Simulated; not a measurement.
## Geometry relaxation, with input and output: Si$_{24}$O$_{46}$As (charge +1) (part 1 of 3)

- system: Si$_{24}$O$_{46}$As (defect cell, 71 atoms in the cell, total charge +1)
- method: DFT, PBEsol, PAW, plane waves

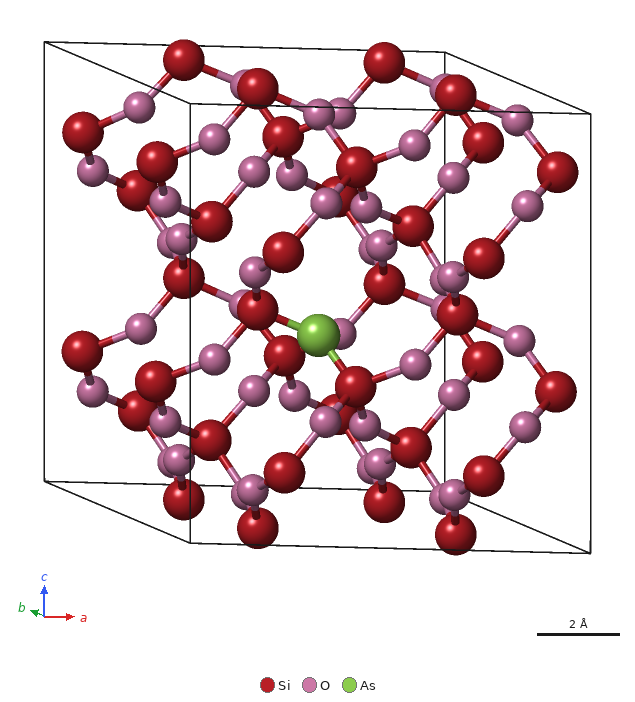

The structure as given in the input (ball-and-stick view of the cell of the calculation, seen slightly off an axis).

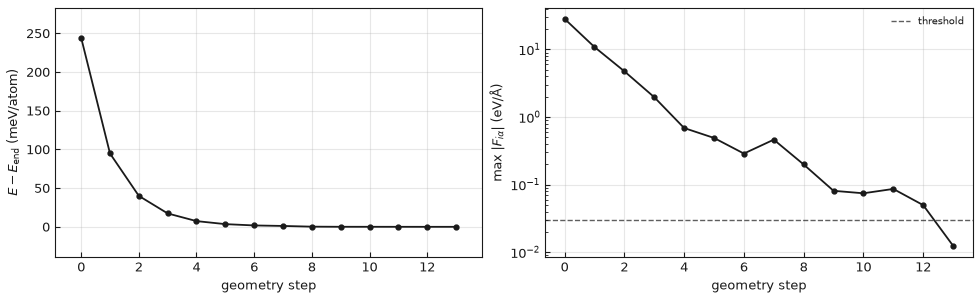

Progress of the relaxation, step by step (the first geometry is step 0 here and step 1 in the log).

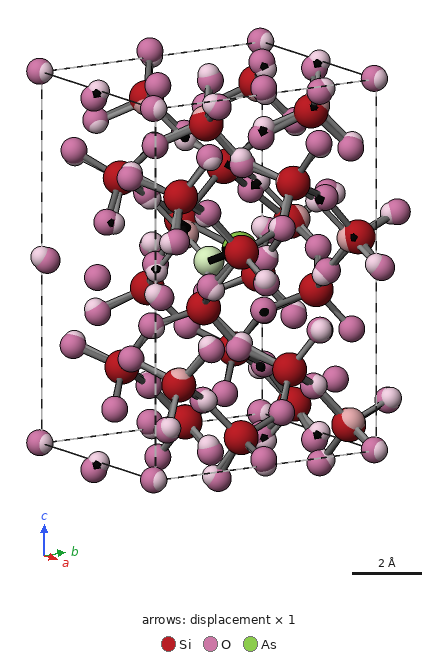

Start (faint) and end (solid) with the displacements as black arrows, at true length (ball-and-stick view of the cell of the calculation (origin shifted), with bonded neighbours outside it, seen slightly off an axis). After 13 geometry steps the energy has fallen by 244 meV per atom. The largest force component goes from 28 to 0.012 eV/Å. As71 moves most: 0.99 Å. Largest moves by element: As 0.99 Å, Si 0.61 Å, O 0.35 Å. The cell doesn't change. Among the contacts that change: Si13–As71 1.608 → 2.356 Å, Si18–As71 1.620 → 2.362 Å, Si4–Si18 3.070 → 2.418 Å, Si14–O61 1.603 → 1.666 Å. Among the angles that change: Si13–As71–Si18 142.9° → 104.9°, O33–Si13–As71 111.1° → 126.6°, Si2–O26–Si18 148.1° → 160.8°. (Atoms are counted from 1 in the order of the input.)

The input and output of the run follow.

### Input
```yaml
crystal:
  lattice:
    - [9.901639, 0.000000, 0.000000]
    - [-4.950819, 8.575071, 0.000000]
    - [0.000000, 0.000000, 10.885880]
  atoms:
    - { symbol: Si, position: [0.235481, 0.999962, 0.165925] }
    - { symbol: Si, position: [0.233108, 0.001807, 0.666852] }
    - { symbol: Si, position: [0.233599, 0.500326, 0.169120] }
    - { symbol: Si, position: [0.235919, 0.498914, 0.667104], spin: 0.5 }
    - { symbol: Si, position: [0.733684, 0.000643, 0.169766] }
    - { symbol: Si, position: [0.733858, 0.000504, 0.665044] }
    - { symbol: Si, position: [0.733824, 0.500224, 0.164384] }
    - { symbol: Si, position: [0.739197, 0.500978, 0.668317] }
    - { symbol: Si, position: [0.000286, 0.237973, 0.334489] }
    - { symbol: Si, position: [0.001715, 0.230797, 0.835024] }
    - { symbol: Si, position: [0.997723, 0.733509, 0.333012] }
    - { symbol: Si, position: [0.000015, 0.735395, 0.831181] }
    - { symbol: Si, position: [0.498535, 0.234481, 0.335006], spin: 0.5 }
    - { symbol: Si, position: [0.502473, 0.237227, 0.833866] }
    - { symbol: Si, position: [0.504323, 0.737916, 0.334585] }
    - { symbol: Si, position: [0.500529, 0.737254, 0.832794] }
    - { symbol: Si, position: [0.266376, 0.267474, 0.002675] }
    - { symbol: Si, position: [0.264868, 0.265014, 0.499794], spin: 0.5 }
    - { symbol: Si, position: [0.263058, 0.765781, 0.997674] }
    - { symbol: Si, position: [0.264625, 0.769603, 0.501030] }
    - { symbol: Si, position: [0.759925, 0.264944, 0.000198] }
    - { symbol: Si, position: [0.765240, 0.267915, 0.499978] }
    - { symbol: Si, position: [0.762687, 0.762593, 0.003605] }
    - { symbol: Si, position: [0.763824, 0.764823, 0.499669] }
    - { symbol: O, position: [0.203925, 0.131174, 0.107134] }
    - { symbol: O, position: [0.211736, 0.136887, 0.602064] }
    - { symbol: O, position: [0.203944, 0.636515, 0.104595] }
    - { symbol: O, position: [0.209049, 0.633326, 0.608072] }
    - { symbol: O, position: [0.709244, 0.135845, 0.107442] }
    - { symbol: O, position: [0.705733, 0.134421, 0.603395] }
    - { symbol: O, position: [0.705583, 0.635872, 0.107548] }
    - { symbol: O, position: [0.709411, 0.635466, 0.604296] }
    - { symbol: O, position: [0.365040, 0.074196, 0.274077] }
    - { symbol: O, position: [0.367158, 0.074366, 0.771568] }
    - { symbol: O, position: [0.368993, 0.574848, 0.274316] }
    - { symbol: O, position: [0.368389, 0.572815, 0.773302] }
    - { symbol: O, position: [0.862462, 0.070398, 0.274209] }
    - { symbol: O, position: [0.868916, 0.072225, 0.777141] }
    - { symbol: O, position: [0.868211, 0.574535, 0.277024] }
    - { symbol: O, position: [0.865757, 0.571678, 0.771295] }
    - { symbol: O, position: [0.428421, 0.292073, 0.944227] }
    - { symbol: O, position: [0.425810, 0.795712, 0.439481] }
    - { symbol: O, position: [0.427747, 0.792360, 0.940255] }
    - { symbol: O, position: [0.928469, 0.291941, 0.440859] }
    - { symbol: O, position: [0.924015, 0.292993, 0.942539] }
    - { symbol: O, position: [0.928865, 0.792577, 0.443089] }
    - { symbol: O, position: [0.927292, 0.795107, 0.942185] }
    - { symbol: O, position: [0.135850, 0.206351, 0.392039] }
    - { symbol: O, position: [0.134771, 0.205117, 0.893370] }
    - { symbol: O, position: [0.134487, 0.707221, 0.391620] }
    - { symbol: O, position: [0.128924, 0.703257, 0.895492] }
    - { symbol: O, position: [0.637450, 0.206080, 0.392160] }
    - { symbol: O, position: [0.635199, 0.205229, 0.891382] }
    - { symbol: O, position: [0.632261, 0.704664, 0.392164] }
    - { symbol: O, position: [0.632799, 0.708539, 0.892984] }
    - { symbol: O, position: [0.072259, 0.369071, 0.225949] }
    - { symbol: O, position: [0.072608, 0.369347, 0.726695] }
    - { symbol: O, position: [0.072066, 0.866600, 0.224736] }
    - { symbol: O, position: [0.072877, 0.868089, 0.726806] }
    - { symbol: O, position: [0.570259, 0.366825, 0.229674] }
    - { symbol: O, position: [0.572426, 0.364537, 0.726222] }
    - { symbol: O, position: [0.576312, 0.866401, 0.226955] }
    - { symbol: O, position: [0.570127, 0.867915, 0.728809] }
    - { symbol: O, position: [0.298189, 0.430331, 0.057864] }
    - { symbol: O, position: [0.295181, 0.926614, 0.061129] }
    - { symbol: O, position: [0.294928, 0.929374, 0.559798] }
    - { symbol: O, position: [0.792105, 0.426301, 0.059210] }
    - { symbol: O, position: [0.792901, 0.424585, 0.557999] }
    - { symbol: O, position: [0.793575, 0.927069, 0.058225] }
    - { symbol: O, position: [0.798263, 0.927583, 0.556782] }
    - { symbol: As, position: [0.427444, 0.292993, 0.441639], spin: 0.5 }
  symmetry: { detect: false }
kpoints:
  mp_grid: { grid: [1, 1, 1], shift: [0.25, 0.25, 0.25] }
hamiltonian:
  xc: pbesol
total_charge: 1
magnetization:
  spin_polarized: true
scf:
  occupations: { method: fermi_dirac, width: 0.01 }
relax:
  f_tol: 0.03
  max_steps: 80
  escape_saddle: false
  adjacent_minimum: "off"
output:
  forces: true
  eigenvalues: true
  populations: true
  charged_corrections: { epsilon: 4.5 }
```

Launched with:
```bash
dft run in.yaml --threads 8 --pin off --max-ram 15200MiB --runs-dir r --events-out ev --progress --plain
```

### The program's output
```
Pseudopotentials: kind: paw
Functional definition: PBEsol
  exchange = pbesol_x
  correlation = pbesol_c
Crystal: 71 atoms, lattice volume = 924.290 Å³
Basis set: ecut = 420 eV, 18049 PW (Γ), exchange–correlation on 144×144×150 points (8 copies of the dense FFT grid, shifted against one another)
Bands: 265, of which v1, the nominal top of the filled ones, is band 193 counted from 1 (192 counted from 0)
Symmetry: 1 space group operations
k-points: 1
Non-local potential: Si, projectors of the file, l = 0: 2, l = 1: 2, l = 2: 2
Non-local potential: O, projectors of the file, l = 0: 2, l = 1: 2, l = 2: 1
Non-local potential: As, projectors of the file, l = 0: 2, l = 1: 2, l = 2: 3, l = 3: 1
PAW form: soft (Blöchl's): semilocal exchange-correlation on the pseudo side does not see the compensation charge
PAW frozen core: Si, regenerated for the run's functional, and the local potential with it (the file was generated under x = pbe(κ = 0.804, μ = 0.2195149727645171), c = pbe(β = 0.06672455060314922))
PAW frozen core: O, regenerated for the run's functional, and the local potential with it (the file was generated under x = pbe(κ = 0.804, μ = 0.2195149727645171), c = pbe(β = 0.06672455060314922))
PAW frozen core: As, regenerated for the run's functional, and the local potential with it (the file was generated under x = pbe(κ = 0.804, μ = 0.2195149727645171), c = pbe(β = 0.06672455060314922))
PAW one-centre angular grid: Si, 110 points (default); XC on 64 Gauss nodes
PAW one-centre angular grid: O, 110 points (default); XC on 64 Gauss nodes
PAW one-centre angular grid: As, 590 points (default); XC on 64 Gauss nodes
Initial density: superposition of atomic densities (chi_scale 0.1, normalization cell, long waves kept (reshape's long-wave potential 0.90 eV rms))
Starting moments: Σ|m| = 2 μB on 4 of 71 sites
Initial wavefunctions: pseudopotential atomic-orbital guess
Functional: x = pbesol(κ = 0.804, μ = 0.12345679012345678), c = pbesol(β = 0.046)
SCF iter   1: F=—  HF=-45637.015223 eV  |F-HF|=—  |Δ(HF+E_count)|=         —  Δρ=6.15e-2 (↑5.92e-2 ↓6.15e-2)  dr2=1.47e2  dr2_m=4.25e-1  M=0.000 μB ∫|m|=0.322 μB  β_m=0.30  ethr=3.10e-3  ⟨swp⟩=7.0  Hψ=2862  notcnv=0  defer=24
preconditioner: auto → Resta (q_TF=auto, 2.359 Å⁻¹)  ε∞=2.9  [insulator: Δε(μ)=0.654 eV  Ē_g=17.234 eV  σ=0.010 eV  W_gap=1.00  n_scr=212 (ndim 8)  ℏωp=23.7 eV  f_vac=0.006  D(μ)=0.00/eV (n_scr^D=0)  ε∞_Penn≈2.9]
spin=Collinear: Resta preconditioning applied to the charge; magnetization (m = ρ↑ − ρ↓) channel mixes plain (no charge-response kernel on spin).
SCF iter   2: F=—  HF=-45601.948351 eV  |F-HF|=—  |Δ(HF+E_count)|=    3.51e1  Δρ=3.08e-2 (↑2.88e-2 ↓3.08e-2)  dr2=4.35e1  dr2_m=2.09e-1  M=0.235 μB ∫|m|=0.734 μB  β_m=0.30  ethr=3.10e-3  ⟨swp⟩=4.0  Hψ=1018  notcnv=0  defer=136
SCF iter   3: F=—  HF=-45591.026116 eV  |F-HF|=—  |Δ(HF+E_count)|=    1.09e1  Δρ=1.63e-2 (↑1.60e-2 ↓1.63e-2)  dr2=5.57e0  dr2_m=1.14e-1  M=0.179 μB ∫|m|=0.581 μB  β_m=0.30  ethr=3.10e-3  ⟨swp⟩=4.0  Hψ=1415  notcnv=0  defer=134
SCF iter   4: F=—  HF=-45590.439703 eV  |F-HF|=—  |Δ(HF+E_count)|=   5.86e-1  Δρ=1.11e-2 (↑1.04e-2 ↓1.11e-2)  dr2=2.99e0  dr2_m=5.93e-2  M=0.004 μB ∫|m|=0.360 μB  β_m=0.30  ethr=1.44e-3  ⟨swp⟩=2.0  Hψ=1005  notcnv=0  defer=134
SCF iter   5: F=—  HF=-45590.490275 eV  |F-HF|=—  |Δ(HF+E_count)|=   5.06e-2  Δρ=9.00e-3 (↑8.37e-3 ↓9.00e-3)  dr2=5.04e0  dr2_m=3.08e-2  M=0.008 μB ∫|m|=0.172 μB  β_m=0.30  ethr=7.74e-4  ⟨swp⟩=4.0  Hψ=704  notcnv=0  defer=134
SCF iter   6: F=—  HF=-45590.232017 eV  |F-HF|=—  |Δ(HF+E_count)|=   2.58e-1  Δρ=3.54e-3 (↑3.12e-3 ↓3.54e-3)  dr2=2.95e-1  dr2_m=2.15e-2  M=0.038 μB ∫|m|=0.487 μB  β_m=0.30  ethr=7.74e-4  ⟨swp⟩=2.5  Hψ=620  notcnv=0  defer=134
Mixer restart at iter 6: flushing history
spin-set hold released at iteration 6 (site moments contracting): the magnetisation degrees of freedom join the quasi-Newton model from the next iteration; the mixer history was flushed
SCF iter   7: F=—  HF=-45590.263146 eV  |F-HF|=—  |Δ(HF+E_count)|=   3.11e-2  Δρ=4.60e-3 (↑4.60e-3 ↓2.21e-3)  dr2=3.70e-1  dr2_m=6.21e-2  M=0.133 μB ∫|m|=1.124 μB  β_m=0.30  ethr=7.65e-5  ⟨swp⟩=3.0  Hψ=697  notcnv=0  defer=134
SCF iter   8: F=—  HF=-45590.299855 eV  |F-HF|=—  |Δ(HF+E_count)|=   3.67e-2  Δρ=2.88e-3 (↑1.77e-3 ↓2.88e-3)  dr2=1.72e-1  dr2_m=2.54e-2  M=0.000 μB ∫|m|=0.961 μB  β_m=0.20  ethr=7.65e-5  ⟨swp⟩=3.5  Hψ=561  notcnv=0  defer=134
SCF iter   9: F=—  HF=-45590.361072 eV  |F-HF|=—  |Δ(HF+E_count)|=   6.12e-2  Δρ=3.27e-3 (↑3.27e-3 ↓2.00e-3)  dr2=7.98e-2  dr2_m=4.86e-2  M=0.000 μB ∫|m|=1.506 μB  β_m=0.22  ethr=4.46e-5  ⟨swp⟩=3.0  Hψ=662  notcnv=0  defer=134
SCF iter  10: F=—  HF=-45590.407540 eV  |F-HF|=—  |Δ(HF+E_count)|=   4.65e-2  Δρ=2.45e-3 (↑2.45e-3 ↓1.39e-3)  dr2=4.63e-2  dr2_m=2.55e-2  M=0.000 μB ∫|m|=1.574 μB  β_m=0.33  ethr=2.07e-5  ⟨swp⟩=3.5  Hψ=702  notcnv=0  defer=134
SCF iter  11: F=—  HF=-45590.460329 eV  |F-HF|=—  |Δ(HF+E_count)|=   5.28e-2  Δρ=7.72e-4 (↑7.72e-4 ↓5.51e-4)  dr2=1.08e-2  dr2_m=1.88e-3  M=-0.000 μB ∫|m|=1.684 μB  β_m=0.46  ethr=1.20e-5  ⟨swp⟩=4.5  Hψ=1094  notcnv=0  defer=134
SCF iter  12: F=—  HF=-45590.465176 eV  |F-HF|=—  |Δ(HF+E_count)|=   4.85e-3  Δρ=4.34e-4 (↑2.93e-4 ↓4.34e-4)  dr2=3.14e-3  dr2_m=5.53e-4  M=-0.000 μB ∫|m|=1.729 μB  β_m=0.73  ethr=2.80e-6  ⟨swp⟩=3.5  Hψ=1011  notcnv=0  defer=135
SCF iter  13: F=—  HF=-45590.465016 eV  |F-HF|=—  |Δ(HF+E_count)|=   1.60e-4  Δρ=1.96e-4 (↑1.96e-4 ↓1.47e-4)  dr2=6.32e-4  dr2_m=1.18e-4  M=-0.000 μB ∫|m|=1.718 μB  β_m=0.67  ethr=8.14e-7  ⟨swp⟩=3.0  Hψ=797  notcnv=0  defer=135
SCF iter  14: F=—  HF=-45590.465173 eV  |F-HF|=—  |Δ(HF+E_count)|=   1.58e-4  Δρ=8.82e-5 (↑8.82e-5 ↓6.21e-5)  dr2=9.21e-5  dr2_m=3.23e-5  M=-0.000 μB ∫|m|=1.720 μB  β_m=0.67  ethr=1.64e-7  ⟨swp⟩=2.0  Hψ=682  notcnv=0  defer=135
SCF iter  15: F=—  HF=-45590.465242 eV  |F-HF|=—  |Δ(HF+E_count)|=   6.89e-5  Δρ=3.10e-5 (↑2.31e-5 ↓3.10e-5)  dr2=6.70e-6  dr2_m=4.60e-6  M=-0.000 μB ∫|m|=1.722 μB  β_m=0.72  ethr=5.83e-9  ⟨swp⟩=15.0  Hψ=3945  notcnv=0
SCF iter  16: F=—  HF=-45590.465252 eV  |F-HF|=—  |Δ(HF+E_count)|=   9.25e-6  Δρ=1.46e-5 (↑1.46e-5 ↓7.98e-6)  dr2=4.63e-6  dr2_m=4.03e-7  M=-0.000 μB ∫|m|=1.724 μB  β_m=0.72  ethr=1.74e-9  ⟨swp⟩=6.5  Hψ=2106  notcnv=0
SCF iter  17: F=-45590.465252 eV  HF=-45590.465251 eV  |F-HF|=2.50e-7  |Δ(HF+E_count)|=   1.33e-7  Δρ=4.97e-6 (↑4.97e-6 ↓4.75e-6)  dr2=4.02e-7  dr2_m=1.12e-7  M=-0.000 μB ∫|m|=1.723 μB  ethr=1.20e-9  ⟨swp⟩=5.0  Hψ=1637  notcnv=0
WARN: the starting moments were not kept: 1 of 4 ended reversed and 2 kept their direction, counting a site from 0.1 of the cell's largest site moment. The largest reversed, site 70 (counted from 0, in the order of the report's site_moments_mub), started with +0.5 μB and closes at -5.1e-2 μB in its sphere. The net magnetisation is 5.6e-14 μB in size, at most 0.1 of the 2 μB that the starting momen
SCF 1 converged in 17 iterations: F = -45590.465252 eV  dr2 = 4.02e-7
  greatest PAW one-centre occupation: 1.001 electrons in one spin orbital (limit 2), on the As atom at site 70 (counted from 0), in its partial waves of l = 2
relax step   1: F+E_penalty+E_count = -45590.46525170 eV  Δ(F+E_penalty+E_count) = +0.000e0 eV  max|allowed force component| = 2.841e1 eV/Å  Δτ_max = 0.0000 Å  (17 SCF iters, dr2 threshold 2.25e-5 eV, accepted)
Initial density: handed on by an earlier stage of this run
Starting moments: Σ|m| = 2 μB on 4 of 71 sites; this step starts from the density that it was given
Initial wavefunctions: those handed on with the density
iter 1 solved again at ethr=9.96e-4 eV; its pass at ethr=3.10e-3 eV (dr2=3.84e0 eV) is discarded
preconditioner: auto → Resta (q_TF=auto, 2.359 Å⁻¹)  ε∞=3.1  [insulator: Δε(μ)=0.065 eV  Ē_g=16.318 eV  σ=0.010 eV  W_gap=0.92  n_scr=212 (ndim 8)  ℏωp=23.7 eV  f_vac=0.108  D(μ)=7.33/eV (n_scr^D=22)  ε∞_Penn≈3.1]
spin=Collinear: Resta preconditioning applied to the charge; magnetization (m = ρ↑ − ρ↓) channel mixes plain (no charge-response kernel on spin).
the starting moments were not kept: 1 of 4 ended reversed and 2 kept their direction, counting a site from 0.1 of the cell's largest site moment. The largest reversed, site 70 (counted from 0, in the order of the report's site_moments_mub), started with +0.5 μB and closes at -6.7e-2 μB in its sphere. The net magnetisation is 3.6e-9 μB in size, at most 0.1 of the 2 μB that the starting moments add
relax step   2: F+E_penalty+E_count = -45601.08191232 eV  Δ(F+E_penalty+E_count) = -1.062e1 eV  max|allowed force component| = 1.088e1 eV/Å  Δτ_max = 0.1947 Å  (9 SCF iters, dr2 threshold 1.00e-4 eV, accepted)
preconditioner: auto → Resta (q_TF=auto, 2.359 Å⁻¹)  ε∞=3.1  [insulator: Δε(μ)=0.399 eV  Ē_g=16.320 eV  σ=0.010 eV  W_gap=1.00  n_scr=212 (ndim 8)  ℏωp=23.7 eV  f_vac=0.107  D(μ)=0.00/eV (n_scr^D=0)  ε∞_Penn≈3.1]
spin=Collinear: Resta preconditioning applied to the charge; magnetization (m = ρ↑ − ρ↓) channel mixes plain (no charge-response kernel on spin).
the starting moments were not kept: 1 of 4 ended reversed and 2 kept their direction, counting a site from 0.1 of the cell's largest site moment. The largest reversed, site 70 (counted from 0, in the order of the report's site_moments_mub), started with +0.5 μB and closes at -3.8e-2 μB in its sphere. The net magnetisation is 1.3e-12 μB in size, at most 0.1 of the 2 μB that the starting moments add
```

Timing: a run of the PBEsol relaxation behind this (71 atoms in its input) needed 12 s of wall time on one NVIDIA GB200 GPU, with 8 threads of Arm Neoverse V2. The host was shared with other jobs. The program was a development build.
